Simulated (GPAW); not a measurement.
# W(100): dipole along the normal against field, fitted and tested on a withheld row

System: W(100), 8 W in the cell. Cell as run: a = 3.160, b = 3.160, c = 29.060 Å, angles 90.0, 90.0, 90.0°, 8 atoms. From the study “Screening of a field by a 8-layer slab of W(100)”.

Method: GPAW, PAW setups; slab in vacuum, relaxation; induced dipole against applied field (GPAW 26.7.0). Settings shared by all rows: cutoff 400 eV. The two faces differ by 0.085 eV, the step that the slab's dipole makes (e p/(ε0 A) gives 0.089 eV), so the dipole layer is needed. The lowest atoms were held at bulk positions, which alone makes the faces unlike. The in-plane lattice was kept as typed, which isn't the functional's own and leaves some strain; spin-orbit coupling and temperature are left out.

The table, with one value held back:

| field (V/Å) | dipole along the normal (e·Å) |
| --- | --- |
| -0.2 | -0.1627 |
| -0.1 | -0.0790 |
| -0.05 | -0.0371 |
| 0 | 0.0049 |
| 0.05 | 0.0465 |
| 0.1 | 0.0884 |
| 0.2 | ? |
| 0.3 | 0.2558 |

Fit the rows given and predict the dipole along the normal at field = 0.2 V/Å.

**Law.** In a weak field the induced dipole is proportional to the field, so the points should lie on a straight line whose intercept is the permanent dipole. In symbols, p = c0 + c1 F, with dipole along the normal in e·Å.

**Fit.** Least squares on 7 rows: the means are 0.0142857 for F and 0.0166857 for the value; the sums about the means are Sxx = 0.153571 and Sxy = 0.128531. So c1 = Sxy/Sxx = 0.836949 and c0 = 0.0166857 − c1 × 0.0142857 = 0.0047293.

| field (V/Å) | computed | fit | computed − fit |
| --- | --- | --- | --- |
| -0.2 | -0.1627 | -0.16266 | -0.00004 |
| -0.1 | -0.0790 | -0.07897 | -0.00003 |
| -0.05 | -0.0371 | -0.03712 | 0.00002 |
| 0 | 0.0049 | 0.00473 | 0.00017 |
| 0.05 | 0.0465 | 0.04658 | -0.00008 |
| 0.1 | 0.0884 | 0.08842 | -0.00002 |
| 0.3 | 0.2558 | 0.25581 | -0.00001 |

The slope, 0.837 e Å²/V, is the response of the cell; times 14.40 eV Å it is a polarisability volume α of 12.1 Å³. Over the cell's area of 9.986 Å², 4πα/A = 15.2 Å, which in a slab model is d (1 − 1/ε).

**Prediction.** At field = 0.2 V/Å the law predicts 0.17212 e·Å. The computed value is 0.1720 e·Å, 0.00012 below the prediction (0.1 % of it). The row lies between fitted rows, so this is an interpolation. The miss is 1.6 times the rms residual of the fit, 0.00007.

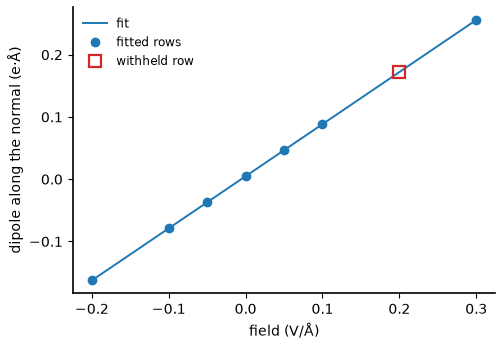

The rows, the fitted law and the withheld row.

Measured cost of this study's runs, whether or not they are used above (GPAW, whole script, PBE, W, 8 atoms, k-mesh 10×10, cutoff 400 eV): 8 runs, 4.4 to 8.8 min each, on 1 thread of Intel Xeon 6975P-C (Granite Rapids), shared host.

[Hosts, paths, dates, database ids (printed as entryN), source tags and the programs' standing remarks are cut or masked in the printed files.]
